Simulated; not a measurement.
# How bonds meet in amorphous 69Ga₂O₃–31Al₂O₃ (mol %)

Amorphous 69Ga₂O₃–31Al₂O₃ (mol %) at 4.25 g/cm³. 80 atoms were held at 3000 K for 0.7 ps with the machine-learned potential MACE-MP-0b2 and cooled to 300 K within 2.7 ps, which gives the atoms little time to settle. After that cell and atoms were relaxed with PBE, which took the density from 4.37 to 4.25 g/cm³.

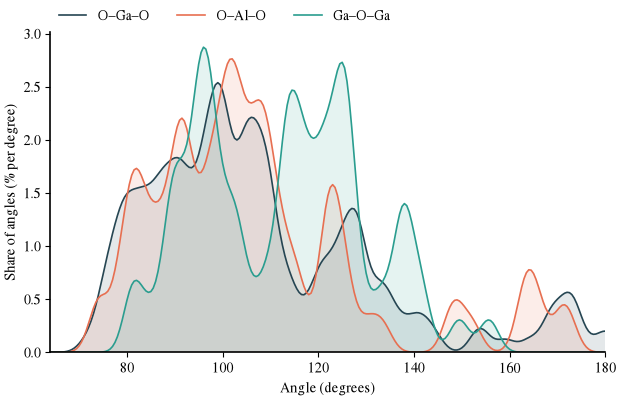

The O–Ga–O angles average 107.6° with a standard deviation of 23.7°; 12 of the 22 Ga atoms have four neighbours, 9 five and 1 six, counted to 2.7 Å. The O–Al–O angles average 107.4° with a standard deviation of 23.1°; 6 of the 10 Al atoms have five neighbours and 4 four, counted to 2.5 Å. The Ga–O–Ga angles average 112.6° with a standard deviation of 17.5°. The curves are smoothed by 2°.

Unless a measurement is named, the values are calculated.

The run (cell relaxation, PBE, Al5Ga11O24, 80 atoms, k-mesh 1×1×1, cutoff 420 eV) took 63 s on 4 threads of Intel Xeon 6975P-C (Granite Rapids), shared host.
